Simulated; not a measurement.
Ligand exchange: C2H9ClSi2 + SnH4 → C2H10Si2 + SnH3Cl

Species: C2H9ClSi2 `CC[SiH]([SiH3])Cl`, singlet; SnH4 `[SnH4]`, singlet; C2H10Si2 `CC[SiH2][SiH3]`, singlet; SnH3Cl `[Cl][SnH3]`, singlet. The partners trade Cl for H: Si–Cl and Sn–H bonds give way to Si–H and Sn–Cl.

Shapes, held fixed at every level: PBE0-D4/def2-TZVP. Flexible molecules stand in one conformer, not always the lowest. Programs: an electronic-structure code. Electronic energies: no zero-point or thermal term.

```
             level                    kind  ΔE (kJ/mol)  less CCSD(T)/def2-TZVPP
     HF/def2-TZVPP            Hartree–Fock         +0.9                    -12.2
PBE0-D4/def2-TZVPP           global hybrid        +12.1                     -1.0
wB97X-V/def2-TZVPP  range-separated hybrid        +10.5                     -2.6
 B2PLYP/def2-TZVPP           double hybrid         +9.1                     -4.0
    MP2/def2-TZVPP     perturbation theory        +15.2                     +2.1
   CCSD/def2-TZVPP   coupled cluster or CI        +11.9                     -1.2
CCSD(T)/def2-TZVPP   coupled cluster or CI        +13.1                      0.0
```

The highest level, CCSD(T)/def2-TZVPP, gives ΔE = +13.1 kJ/mol; the levels span +0.9 to +15.2. The column of differences is taken from that level and isn't an error. No measured value is set beside it here. For atoms past krypton def2 sets carry core potentials with scalar relativity. Correlated rows may include outer-core shells of Sn, which these sets cover unevenly.

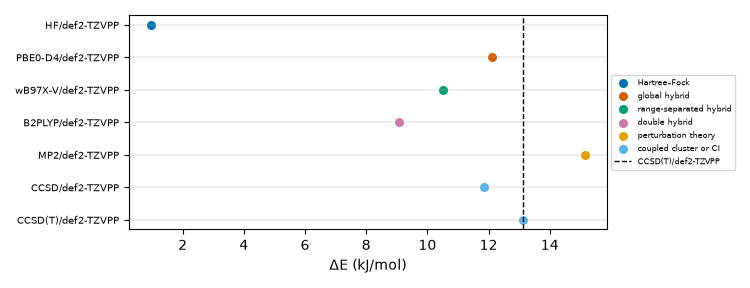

The values of the table, level by level.

Time and hardware: 19 timed runs behind this (inputs of 5 to 14 atoms) needed 0.6 s to 3.1 min of wall time each (median 4.4 s), on 2 to 4 threads of AMD EPYC 7R13 or Arm Neoverse V1 (where recorded), plus one NVIDIA H100 GPU for 4 of the runs. Some hosts and some GPUs were shared, so the times are rough. The program was a development build.
